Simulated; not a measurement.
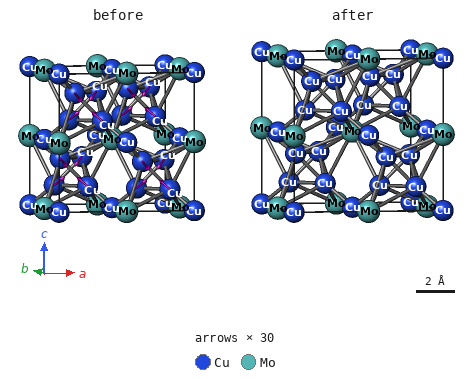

The structure of solid Cu5Mo (a generated structure, set up in F-43m) (coarse preliminary run) before (left) and after (right) a relaxation, at one scale. The purple arrows give the displacements (the part carried along by the change of the cell is left out), magnified 30 times.

Style: ball-and-stick. Shown: the conventional cell (4 times the calculation's cell), from a free direction. Lengths and directions refer to the drawn axes.

Level of theory: DFT PBE, scalar-relativistic, plane waves, PAW. Set-up: plane-wave cutoff 420 eV; k-point mesh 4 × 4 × 4; occupations gaussian; smearing width 0.1 eV; no spin polarisation; cell and atoms relaxed; force threshold 0.04 eV/Å; at most 70 steps.

Describe what moved and what it gained.

The largest moves relative to the cell, 0.029 Å, are those of Cu atoms. Mo stays in place. The volume changes by +33.8 %, with a = b = c 7.371 → 8.123 Å (+10.2 %). Near-neighbour distances that change, for instance: Cu–Mo 3.018 → 3.324 Å, Cu–Cu 1.895 → 2.116 Å, Cu–Cu 2.118 → 2.288 Å. The space group stays F-43m (No. 216). The energy falls by 472 meV per atom in 5 accepted moves (7 points after the start). The largest force component goes from 0.42 to 0.0061 eV/Å. Pressure: 34.62 GPa at the start and 0.36 GPa at the end. The SCF was repeated twice at an unchanged geometry on a basis and grid sized afresh for the cell, which shifted the energy by 12.6 meV per atom at most.

The PBE cell relaxation behind this (6 atoms in its input) took 60 s of wall time on one thread of Arm Neoverse V2, with a peak memory of 0.39 GiB. Command: `dft run input.yaml --threads 1 --pin off --max-ram 2560MiB --backend cpu --events-out ev --progress --plain --runs-dir out`. The host was shared with other jobs. The program was a development build.
